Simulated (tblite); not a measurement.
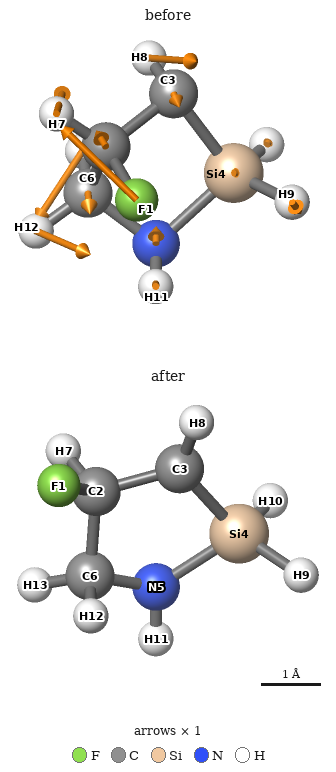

The structure of C₃H₇FNSi (multiplicity 2) before (top) and after (bottom) a relaxation, at one scale. The orange arrows give the displacements, at their true length.

A ball-and-stick model, seen at a tilt.

The calculation used GFN2-xTB geometry optimisation, gas phase in tblite 0.8.0. 

Question: Summarise the run.

Answer: Over 102 geometry steps the energy falls by 27.4 kcal/mol. The atom that moves furthest after the best rigid fit is H8 (1.88 Å). By element the largest moves are H 1.88 Å, F 1.85 Å, C 0.52 Å, N 0.39 Å, Si 0.13 Å. Among the contacts that change: Si4–N5 1.804 → 1.726 Å, C2–C3 1.536 → 1.473 Å, C3–H8 1.121 → 1.074 Å, C2–C6 1.506 → 1.536 Å. Among the angles between lasting bonds that change: Si4–C3–H8 106.0° → 130.9°, Si4–N5–C6 99.4° → 115.5°, C2–C3–Si4 96.7° → 110.5°.

Run time: the GFN2-xTB geometry optimisation behind this (13 atoms in its input) needed 0.54 s (wall time) on one thread of Arm Neoverse V1, with a peak memory of 0.18 GiB. The host was shared, so the time is rough.
